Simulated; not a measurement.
# HfGe (model cell, started as wurtzite): relaxing the cell for a phonon run

Aim: bring HfGe (model cell, started as wurtzite) to small forces and stress, as phonons need.

Calculated with an electronic-structure code; DFT PBEsol, scalar-relativistic, plane waves, norm-conserving pseudopotentials.

The structure was built from a prototype and need not be the compound's stable phase.

### Step 1. Starting point

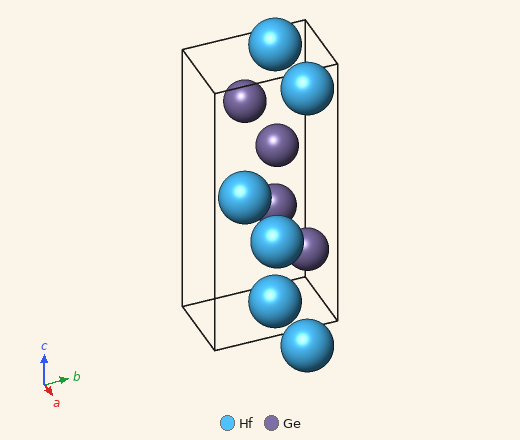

The starting structure, seen slightly off an axis (hafnium blue, germanium purple). 2×1×1 cells are drawn. Some periodic images of atoms are drawn too.

Structure file:

```cif
data_structure
_symmetry_space_group_name_H-M 'P6_3mc'
_symmetry_Int_Tables_number 186
_cell_length_a 4.1599
_cell_length_b 4.1599
_cell_length_c 6.7931
_cell_angle_alpha 90.000
_cell_angle_beta 90.000
_cell_angle_gamma 120.000
_cell_volume 101.80
loop_
_atom_site_label
_atom_site_type_symbol
_atom_site_symmetry_multiplicity
_atom_site_Wyckoff_symbol
_atom_site_fract_x
_atom_site_fract_y
_atom_site_fract_z
_atom_site_occupancy
Hf1 Hf 2 b 0.33333 0.66667 0.00000 1
Ge1 Ge 2 b 0.33333 0.66667 0.37500 1
```

### Step 2. Probe on a coarse mesh

First a cheap look: the gap decides the mesh and the occupations, the pressure tells how far the cell has to move.

input.yaml

```yaml
crystal:
  lattice:
    - [4.15989, 0.0, 0.0]
    - [-2.07994, 3.60257, 0.0]
    - [0.0, 0.0, 6.7931]
  atoms:
    - { symbol: Hf, position: [0.333333, 0.666667, 0.0] }
    - { symbol: Hf, position: [0.666667, 0.333333, 0.5] }
    - { symbol: Ge, position: [0.333333, 0.666667, 0.375] }
    - { symbol: Ge, position: [0.666667, 0.333333, 0.875] }
kpoints:
  mp_grid: { grid: [6, 6, 4] }
hamiltonian:
  xc: pbesol
  pseudopotentials: { kind: nc }
scf:
  occupations: { method: gaussian, width: 0.1 }
output:
  forces: true
  stress: true
  eigenvalues: true
```

Run with:

```bash
$ dft run input.yaml --threads 4 --pin off --max-ram 7168MiB --backend cpu --events-out ev --progress --plain --runs-dir out
```

Numbers of over 12 decimals in the logs are rounded to 6 here.

Output:

```text
[...]
k-point 0: bands = [... 22 lower, 8.0629, 8.0629, 8.4053, 8.4053, 10.6855, 10.6855, 11.5415, 11.8919, ... 1 higher]
  k-point 1: bands = [... 22 lower, 8.0806, 8.0806, 8.3195, 8.3195, 10.9123, 10.9123, 11.8203, 11.8203, ... 1 higher]
  k-point 2: bands = [... 22 lower, 8.1675, 8.1675, 8.1675, 8.1675, 11.4285, 11.4285, 11.4285, 11.4285, ... 1 higher]
  k-point 20: bands = [... 22 lower, 7.4442, 7.4442, 9.1403, 9.1403, 10.4236, 10.4236, 11.6190, 11.6190, ... 1 higher]
[key lines of the parts left out:]
SCF converged after 8 iterations
Free energy (F): -7921.594074 eV
Fermi energy:    9.530950 eV
P = ⅓ Tr σ = 5.0641 GPa (50.641 kbar)
```

It took 5.3 s on 4 threads of Arm Neoverse V1, shared host; peak memory 0.61 GiB; 19 s of CPU time.

Numbers from this step:

```yaml
pressure: 5.064 GPa
volume_per_atom: 25.45 Å³
gap_on_the_k_mesh: 0.2732 eV
direct_gap_on_mesh: 0.4503 eV
```

The coarse mesh shows a gap of 0.27 eV and a pressure of 5.1 GPa.

### Step 3. Relaxation, k-mesh 9×9×6, smearing width 0.01 eV

Harmonic phonons are second derivatives at a point where the forces vanish, and they are wanted at zero stress, so atoms and cell are relaxed first.

input.yaml, the sections that differ from step 2:

```yaml
kpoints:
  mp_grid: { grid: [9, 9, 6] }
scf:
  occupations: { method: gaussian, width: 0.01 }
relax:
  adjacent_minimum: "off"
  f_tol: 0.005
  max_steps: 80
  cell: { stress_tol: 0.05 }
# crystal, hamiltonian, output: as in step 2
```

Output:

```text
[...]
Crystal: 4 atoms, lattice volume = 101.803 Å³
Basis set: ecut = 1061.244064 eV, 8005 PW (Γ), exchange–correlation on 90×90×150 points (8 copies of the dense FFT grid, shifted against one another)
Bands: 32, of which v1, the nominal top of the filled ones, is band 26 counted from 1 (25 counted from 0)
Symmetry: 12 space group operations
[...]
k-points: 48 of 486 (time reversal used)
[...]
SCF iter   1: F=—  HF=-7922.083240 eV  |F-HF|=—  |Δ(HF+E_count)|=         —  Δρ=4.93e-2  dr2=1.54e0  ethr=3.10e-3  ⟨swp⟩=7.3  Hψ=7106  notcnv=0
[...]
SCF iter   8: F=-7921.594861 eV  HF=-7921.594861 eV  |F-HF|=5.65e-9  |Δ(HF+E_count)|=   8.25e-8  Δρ=4.94e-6  dr2=9.46e-9  ethr=1.92e-10  ⟨swp⟩=13.3  Hψ=8197  notcnv=0
SCF 1 converged in 8 iterations: F = -7921.594861 eV  dr2 = 9.46e-9
relax step   1: F+E_penalty+E_count = -7921.59486143 eV  Δ(F+E_penalty+E_count) = +0.000e0 eV  max|allowed force component| = 2.903e-1 eV/Å  Δτ_max = 0.0000 Å  P = +5.065 GPa  Ω = 101.803 Å³  (8 SCF iters, dr2 threshold 1.00e-7 eV, accepted)
Crystal: 4 atoms, lattice volume = 110.490 Å³
Basis set: ecut = 1061.244064 eV, 8681 PW (Γ), exchange–correlation on 90×90×150 points (8 copies of the dense FFT grid, shifted against one another)
[...]
iter 1 solved again at ethr=1.27e-4 eV; its pass at ethr=3.10e-3 eV (dr2=6.58e-2 eV) is discarded
[...]
SCF iter   7: F=-7921.855991 eV  HF=-7921.855991 eV  |F-HF|=5.36e-9  |Δ(HF+E_count)|=   3.02e-7  Δρ=4.88e-6  dr2=2.39e-8  ethr=7.69e-10  ⟨swp⟩=7.9  Hψ=7930  notcnv=0
SCF 2 converged in 7 iterations: F = -7921.855991 eV  dr2 = 2.39e-8
relax step   2: F+E_penalty+E_count = -7921.85599057 eV  Δ(F+E_penalty+E_count) = -2.611e-1 eV  max|allowed force component| = 3.581e-1 eV/Å  Δτ_max = 0.0577 Å  P = -2.252 GPa  Ω = 110.490 Å³  energy of the carried Pulay correction = -7.213e-4 eV  (7 SCF iters, dr2 threshold 4.00e-7 eV, accepted)
Crystal: 4 atoms, lattice volume = 109.330 Å³
Basis set: ecut = 1061.244064 eV, 8607 PW (Γ), exchange–correlation on 90×90×150 points (8 copies of the dense FFT grid, shifted against one another)
[...]
SCF iter   7: F=-7922.183707 eV  HF=-7922.183707 eV  |F-HF|=8.33e-9  |Δ(HF+E_count)|=   3.79e-7  Δρ=3.77e-6  dr2=1.57e-8  ethr=7.69e-10  ⟨swp⟩=7.3  Hψ=7389  notcnv=0
SCF 3 converged in 7 iterations: F = -7922.183707 eV  dr2 = 1.57e-8
relax step   3: F+E_penalty+E_count = -7922.18370668 eV  Δ(F+E_penalty+E_count) = -3.277e-1 eV  max|allowed force component| = 5.372e-1 eV/Å  Δτ_max = 0.0744 Å  P = -3.769 GPa  Ω = 109.330 Å³  energy of the carried Pulay correction = -6.284e-4 eV  (7 SCF iters, dr2 threshold 4.00e-7 eV, accepted)
[... from here on, the SCF cycles and remarks between the steps are left out ...]
relax step   4: F+E_penalty+E_count = -7922.68374570 eV  Δ(F+E_penalty+E_count) = -5.000e-1 eV  max|allowed force component| = 6.788e-1 eV/Å  Δτ_max = 0.0798 Å  P = -4.990 GPa  Ω = 106.441 Å³  energy of the carried Pulay correction = -3.926e-4 eV  (6 SCF iters, dr2 threshold 4.00e-7 eV, accepted)
relax step   5: F+E_penalty+E_count = -7923.30731139 eV  Δ(F+E_penalty+E_count) = -6.236e-1 eV  max|allowed force component| = 7.240e-1 eV/Å  Δτ_max = 0.0874 Å  P = -5.523 GPa  Ω = 102.631 Å³  energy of the carried Pulay correction = -7.137e-5 eV  (6 SCF iters, dr2 threshold 4.00e-7 eV, accepted)
relax step   6: F+E_penalty+E_count = -7923.81704233 eV  Δ(F+E_penalty+E_count) = -5.097e-1 eV  max|allowed force component| = 4.697e-1 eV/Å  Δτ_max = 0.0821 Å  P = -1.959 GPa  Ω = 96.577 Å³  energy of the carried Pulay correction = +4.644e-4 eV  (6 SCF iters, dr2 threshold 4.00e-7 eV, accepted)
relax step   7: F+E_penalty+E_count = -7923.87542352 eV  Δ(F+E_penalty+E_count) = -5.838e-2 eV  max|allowed force component| = 1.033e-3 eV/Å  Δτ_max = 0.0434 Å  P = +0.263 GPa  Ω = 94.431 Å³  energy of the carried Pulay correction = +6.623e-4 eV  (5 SCF iters, dr2 threshold 4.00e-7 eV, accepted)
relax step   8: F+E_penalty+E_count = -7923.87918989 eV  Δ(F+E_penalty+E_count) = -3.766e-3 eV  max|allowed force component| = 5.688e-5 eV/Å  Δτ_max = 0.0001 Å  P = +0.035 GPa  Ω = 94.580 Å³  energy of the carried Pulay correction = +6.484e-4 eV  (4 SCF iters, dr2 threshold 4.00e-7 eV, accepted)
relax step   9: F+E_penalty+E_count = -7923.87930823 eV  Δ(F+E_penalty+E_count) = -1.183e-4 eV  max|allowed force component| = 6.106e-6 eV/Å  Δτ_max = 0.0000 Å  P = +0.002 GPa  Ω = 94.612 Å³  energy of the carried Pulay correction = +6.454e-4 eV  (3 SCF iters, dr2 threshold 1.50e-7 eV, accepted)
relax step  10: F+E_penalty+E_count = -7923.92059317 eV  Δ(F+E_penalty+E_count) = -4.128e-2 eV  max|allowed force component| = 5.448e-6 eV/Å  Δτ_max = 0.0000 Å  P = +1.158 GPa  Ω = 94.612 Å³  stress off target by 1.71e0 GPa  SCF on the basis re-selected at this cell (its energy is not comparable with the rows above)  (6 SCF iters)
relax step  11: F+E_penalty+E_count = -7923.92723999 eV  Δ(F+E_penalty+E_count) = -6.647e-3 eV  max|allowed force component| = 2.349e-4 eV/Å  Δτ_max = 0.0000 Å  P = +0.208 GPa  Ω = 95.660 Å³  energy of the carried Pulay correction = -9.840e-5 eV  (4 SCF iters, dr2 threshold 4.00e-7 eV, accepted)
relax step  12: F+E_penalty+E_count = -7923.92749177 eV  Δ(F+E_penalty+E_count) = -2.518e-4 eV  max|allowed force component| = 5.675e-5 eV/Å  Δτ_max = 0.0000 Å  P = +0.002 GPa  Ω = 95.901 Å³  energy of the carried Pulay correction = -1.209e-4 eV  (3 SCF iters, dr2 threshold 2.70e-7 eV, accepted)
[...]
SCF iter   4: F=-7923.927660 eV  HF=-7923.927660 eV  |F-HF|=1.82e-12  |Δ(HF+E_count)|=  1.54e-10  Δρ=2.65e-7  dr2=3.32e-11  ethr=1.00e-12  ⟨swp⟩=5.6  Hψ=9691  notcnv=0
SCF 13 converged in 4 iterations: F = -7923.927660 eV  dr2 = 3.32e-11
relax step  13: F+E_penalty+E_count = -7923.92765996 eV  Δ(F+E_penalty+E_count) = -1.682e-4 eV  max|allowed force component| = 5.776e-5 eV/Å  Δτ_max = 0.0000 Å  P = +0.012 GPa  Ω = 95.901 Å³  stress off target by 2.04e-2 GPa  SCF on the basis re-selected at this cell (its energy is not comparable with the rows above)  (4 SCF iters)
[...]
SCF converged after 4 iterations
Free energy (F): -7923.927660 eV
[...]
Internal energy: -7923.927590 eV  (E = F + TS)
E sigma→0 (E₀):  -7923.927625 eV
Entropy (-TS):   -0.000070 eV (-0.017 meV/atom)
Fermi energy:    10.457239 eV
[...]
--- Forces (eV/Å), atoms counted from 1 ---
  atom   1  Hf     0.00000000     0.00000000    -0.00005778
  atom   2  Hf    -0.00000000    -0.00000000    -0.00005778
  atom   3  Ge     0.00000000    -0.00000000     0.00005774
  atom   4  Ge    -0.00000000     0.00000000     0.00005774
  max |Σ_I F_I| component: 8.27e-8 eV/Å
--- Stress (GPa, compression-positive) ---
        0.020415       0.000000      -0.000000
       -0.000000       0.020415      -0.000000
       -0.000000      -0.000000      -0.006108
  P = ⅓ Tr σ = 0.0116 GPa (0.116 kbar)
--- Band table (eV; the first three rows and the last of 48) ---
  k-point 0: bands = [... 22 lower, 8.5044, 8.8131, 8.8131, 10.8437, 10.8437, 11.8404, 13.2548, 13.2661, ... 2 higher]
  k-point 1: bands = [... 22 lower, 8.4290, 8.6357, 8.6357, 10.8811, 11.2283, 11.2283, 12.9170, 13.4391, ... 2 higher]
  k-point 2: bands = [... 22 lower, 8.2926, 8.3693, 8.3693, 9.2018, 12.0757, 12.0757, 13.2129, 13.5670, ... 2 higher]
  k-point 47: bands = [... 22 lower, 8.3054, 8.3054, 9.3592, 9.3592, 11.2759, 11.2759, 13.3145, 13.3145, ... 2 higher]
--- Relaxed structure (11 steps of the walk, 11 accepted, 2 SCFs on fresh bases) ---
  F+E_penalty+E_count = -7923.92765996 eV   max|allowed force component| = 5.776e-5 eV/Å   (the final SCF, on the basis selected at the relaxed cell)
  cell:  # Å, volume = 95.9012 Å³
    - [4.581851, -3.179571021934267e-6, 0]
    - [-2.290923, 3.968001, 0]
    - [0, 0, 5.274867]
  atoms:
    - { symbol: Hf, position: [0.333333, 0.666667, -0.062499] }
    - { symbol: Hf, position: [0.666667, 0.333333, 0.437501] }
    - { symbol: Ge, position: [0.333333, 0.666667, 0.437499] }
    - { symbol: Ge, position: [0.666667, 0.333333, 0.937499] }
```

It took 2.9 min on 4 threads; peak memory 0.87 GiB.

Step by step:

```
step  energy less that of the first step (eV)  largest force component (eV/Å)  pressure (GPa)  volume (Å³)
   1                                   0.0000                          0.2903            5.07       101.80
   2                                  -0.2611                          0.3581           -2.25       110.49
   3                                  -0.5888                          0.5372           -3.77       109.33
   4                                  -1.0889                          0.6788           -4.99       106.44
   5                                  -1.7124                          0.7240           -5.52       102.63
   6                                  -2.2222                          0.4697           -1.96        96.58
   7                                  -2.2806                          0.0010            0.26        94.43
   8                                  -2.2843                          0.0001            0.03        94.58
   9                                  -2.2844                          0.0000            0.00        94.61
 10*                                  -2.3257                          0.0000            1.16        94.61
  11                                  -2.3324                          0.0002            0.21        95.66
  12                                  -2.3326                          0.0001            0.00        95.90
 13*                                  -2.3328                          0.0001            0.01        95.90
```

Relaxation steps marked * repeat the geometry before them on a plane-wave basis chosen anew for their cell, so energy and pressure can jump there.

The run keeps the 12 symmetry operations that it works with, so distortions that break them were not tested.

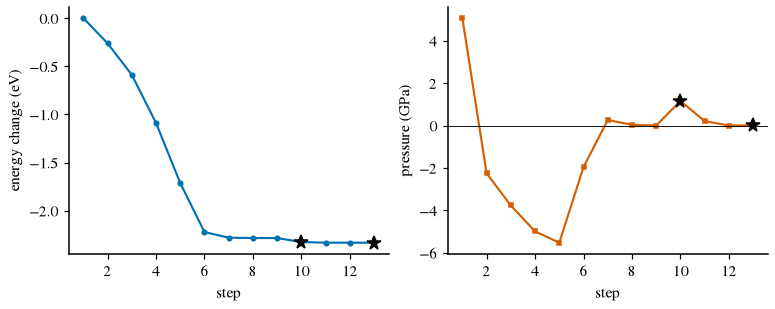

Energy and pressure along the relaxation. Stars mark steps on a basis chosen anew.

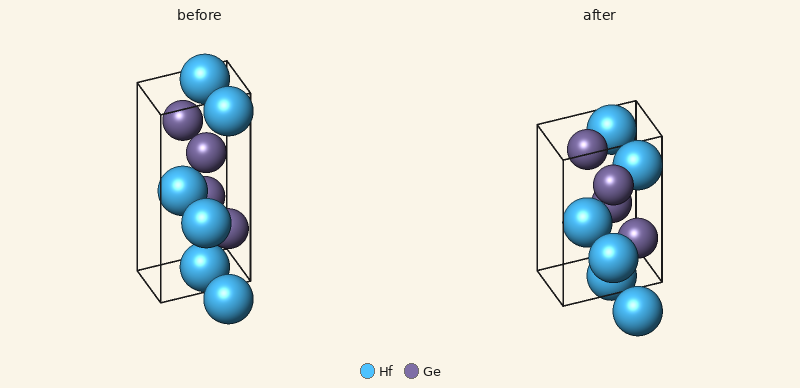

Before and after, at one scale.

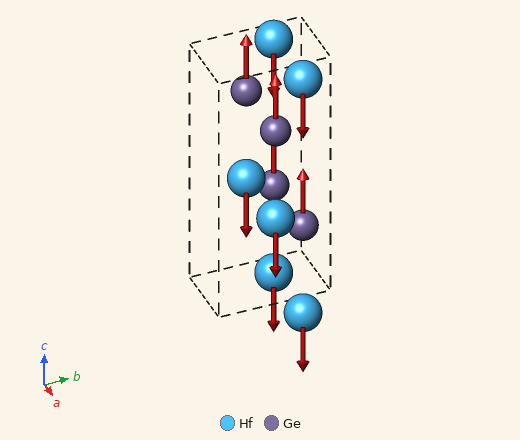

Displacements in the relaxation, exaggerated, measured against the changing cell; the longest in the cell stands for 0.33 Å. 2×1×1 cells are drawn. Some periodic images of atoms are drawn too.

```
     cell as run  before  after   change
           a (Å)   4.160  4.582  +10.1 %
           b (Å)   4.160  4.582  +10.1 %
           c (Å)   6.793  5.275  -22.3 %
volume (Å³/atom)   25.45  23.98   -5.8 %
```

The atoms that moved most (Å, as changes of fractional coordinates times the final cell):

```
atom     dx     dy      dz  length
 Hf1  0.000  0.000  -0.330   0.330
 Ge4  0.000  0.000   0.330   0.330
 Ge3  0.000  0.000   0.330   0.330
 Hf2  0.000  0.000  -0.330   0.330
```

Numbers from this step:

```yaml
pressure: 0.01157 GPa
volume_per_atom: 23.98 Å³
gap_on_the_k_mesh: 0 eV
```

In this step the volume went from 25.45 to 23.98 Å³/atom.

### Step 4. Bringing the structure to rest, k-mesh 12×12×8, smearing width 0.1 eV

The relaxation is repeated from its end, on the mesh and smearing that suit the cell and gap now reached.

input.yaml, the sections that differ from step 3:

```yaml
crystal:
  lattice:
    - [4.581851136, -3.1796e-06, 0.0]
    - [-2.2909228144, 3.9680010699, 0.0]
    - [0.0, 0.0, 5.2748665195]
  atoms:
    - { symbol: Hf, position: [0.3333333333, 0.6666666667, -0.0624993963] }
    - { symbol: Hf, position: [0.6666666667, 0.3333333333, 0.4375006037] }
    - { symbol: Ge, position: [0.3333333333, 0.6666666667, 0.4374993963] }
    - { symbol: Ge, position: [0.6666666667, 0.3333333333, 0.9374993963] }
kpoints:
  mp_grid: { grid: [12, 12, 8] }
scf:
  occupations: { method: gaussian, width: 0.1 }
# hamiltonian, output, relax: as in step 3
```

Output:

```text
[...]
Crystal: 4 atoms, lattice volume = 95.901 Å³
Basis set: ecut = 1061.244064 eV, 7433 PW (Γ), exchange–correlation on 100×100×120 points (8 copies of the dense FFT grid, shifted against one another)
Bands: 32, of which v1, the nominal top of the filled ones, is band 26 counted from 1 (25 counted from 0)
Symmetry: 24 space group operations
[...]
--- Relaxed structure (3 steps of the walk, 3 accepted, 1 SCFs on fresh bases) ---
[...]
cell:  # Å, volume = 95.9808 Å³
    - [4.582628, -3.180130701690286e-6, 0]
    - [-2.291311, 3.968674, 0]
    - [0, 0, 5.277454]
  atoms:
    - { symbol: Hf, position: [0.333333, 0.666667, -0.062500] }
    - { symbol: Hf, position: [0.666667, 0.333333, 0.437500] }
    - { symbol: Ge, position: [0.333333, 0.666667, 0.437500] }
    - { symbol: Ge, position: [0.666667, 0.333333, 0.937500] }
[key lines of the parts left out:]
SCF converged after 5 iterations
Free energy (F): -7923.934829 eV
Fermi energy:    10.397924 eV
P = ⅓ Tr σ = 0.0002 GPa (0.002 kbar)
```

Wall time 83 s (4 threads); peak memory 1.1 GiB; 5.5 min of CPU time.

Little changed from the start: no atom moved by 0.005 Å and no cell edge by 0.1 %.

Numbers from this step:

| Quantity | Value |
| --- | --- |
| pressure | 2.00e-4 GPa |
| volume per atom | 24.00 Å³ |

In this step the volume went from 23.98 to 24.00 Å³/atom.

### Step 5. Tight relaxation

Phonons need a cell at rest on their own settings, so the relaxation is repeated with tight tolerances on forces and stress, using the mesh and the filling of the phonon run that follows.

input.yaml, the sections that differ from step 4:

```yaml
crystal:
  lattice:
    - [4.5826278453, -3.1801e-06, 0.0]
    - [-2.2913111686, 3.9686737202, 0.0]
    - [0.0, 0.0, 5.2774538066]
  atoms:
    - { symbol: Hf, position: [0.3333333333, 0.6666666667, -0.0625] }
    - { symbol: Hf, position: [0.6666666667, 0.3333333333, 0.4375] }
    - { symbol: Ge, position: [0.3333333333, 0.6666666667, 0.4375] }
    - { symbol: Ge, position: [0.6666666667, 0.3333333333, 0.9375] }
scf:
  occupations: { method: methfessel_paxton, width: 0.2 }
relax:
  adjacent_minimum: "off"
  f_tol: 0.001
  max_steps: 60
  cell: { stress_tol: 0.01 }
# kpoints, hamiltonian, output: as in step 4
```

Output:

```text
[...]
Crystal: 4 atoms, lattice volume = 95.981 Å³
Basis set: ecut = 1061.244064 eV, 7433 PW (Γ), exchange–correlation on 100×100×120 points (8 copies of the dense FFT grid, shifted against one another)
Bands: 32, of which v1, the nominal top of the filled ones, is band 26 counted from 1 (25 counted from 0)
[... 1 set-up line as in the run before ...]
[...]
k-points: 95 of 1152
[...]
--- Relaxed structure (1 steps of the walk, 1 accepted, 1 SCFs on fresh bases) ---
[...]
cell:  # Å, volume = 95.9808 Å³
    - [4.582628, -3.1801015088540487e-6, 0.0]
    - [-2.291311, 3.968674, 0.0]
    - [0.0, 0.0, 5.2774538066]
  atoms:
    - { symbol: Hf, position: [0.333333, 0.666667, -0.0625] }
    - { symbol: Hf, position: [0.666667, 0.333333, 0.4375] }
    - { symbol: Ge, position: [0.333333, 0.666667, 0.4375] }
    - { symbol: Ge, position: [0.666667, 0.333333, 0.9375] }
[key lines of the parts left out:]
SCF converged after 7 iterations
Free energy (F): -7923.933475 eV
Fermi energy:    10.403865 eV
P = ⅓ Tr σ = -0.0047 GPa (-0.047 kbar)
```

The job ended after 59 s (4 threads; peak memory 1.1 GiB; 3.9 min of CPU time).

Little changed from the start: no atom moved by 0.005 Å and no cell edge by 0.1 %.

Numbers from this step:

```
pressure : -0.004711 GPa
```

The forces vanish by symmetry and the pressure is -0.005 GPa, within the tolerances set. The cell now holds 24.00 Å³/atom. Within 0.01 Å the structure now has space group P6_3/mmc, not the P6_3mc of the start.

### Step 6. Summary of results

| Item | Value |
| --- | --- |
| space group after relaxation (within 0.01 Å) | P6_3/mmc |
| lattice constant a | 4.583 Å |
| lattice constant b | 4.583 Å |
| lattice constant c | 5.277 Å |
| volume per atom | 24.0 Å³ |

What this shows: The forces vanish by symmetry and the pressure is -0.005 GPa, within the tolerances set. The cell now holds 24.00 Å³/atom. Within 0.01 Å the structure now has space group P6_3/mmc, not the P6_3mc of the start. The relaxation keeps the symmetry of its start, so it says nothing on stability against lower symmetry. The relaxed cell left the space group of the starting entry, even within 0.1 Å, so it may not be the phase that the entry, or a measurement on it, describes. Spin-orbit coupling is left out, which can matter for the heavy elements here. The starting cell was built on a prototype and not taken from a measurement, so the phase need not exist.

[Logs are printed without paths, hosts, clocks, repeated set-up lines and the standing remarks that a program may print on its own settings, such as how far it seeks lower states.]

[Hosts, paths, dates, database ids (printed as entryN), source tags and the programs' standing remarks are cut or masked in the printed files.]
